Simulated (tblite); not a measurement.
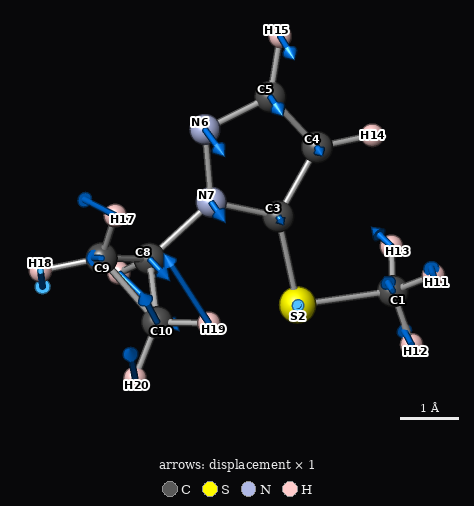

A relaxation of C$_{7}$H$_{10}$N$_{2}$S. The starting structure is drawn; blue arrows show the displacements, at their true length. The two geometries are superimposed by the best rigid fit.

The picture is a ball-and-stick view, seen at a tilt.

Computed with tblite 0.8.0, GFN2-xTB geometry optimisation, gas phase. 

> What did the optimiser do to the structure, and how much energy did it gain?

The energy falls by 5.93 kcal/mol in 149 geometry steps. The atom that moves furthest after the best rigid fit is an H atom (1.64 Å). Largest moves by element: H 1.64 Å, C 0.86 Å, N 0.76 Å, S 0.26 Å. Among the contacts that change: C–N 1.478 → 1.420 Å, C–N 1.386 → 1.352 Å, C–S 1.728 → 1.752 Å, C–H 1.092 → 1.072 Å. Bond angles that change, for instance: C–C–H 115.2° → 119.7°, N–C–C 122.7° → 118.6°, C–C–H 116.5° → 119.7°. Groups turn about C–N by about 70°.

Cost: the GFN2-xTB geometry optimisation behind this (20 atoms in its input) needed 1 s of wall time on one thread of Arm Neoverse V2, with a peak memory of 0.18 GiB. The host was shared with other jobs.
